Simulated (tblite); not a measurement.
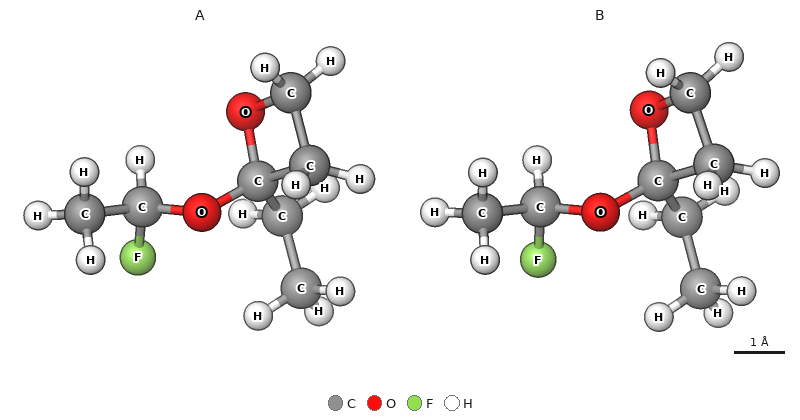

Two geometries of C$_{7}$H$_{13}$FO$_{2}$, drawn at one scale. One is the start of a relaxation, the other its converged end. Style: ball-and-stick. Shown at a tilt.

Computed with GFN2-xTB geometry optimisation, gas phase (tblite). 

### Which one is relaxed?

Structure A is the relaxed one. Over 71 geometry steps the energy falls by 20.1 kJ/mol. The atom that moves furthest after the best rigid fit is an H atom (0.24 Å). Largest moves by element: H 0.24 Å, C 0.11 Å, O 0.09 Å, F 0.08 Å. Near-neighbour distances that change, for instance: C–O 1.419 → 1.378 Å, C–O 1.450 → 1.413 Å, C–F 1.363 → 1.393 Å, C–O 1.450 → 1.432 Å. Bond angles that change, for instance: F–C–H 109.5° → 105.3°, O–C–C 113.3° → 109.5°, C–C–C 114.5° → 117.4°. The run took 0.48 s on 1 thread of Arm Neoverse V2, on a shared host.
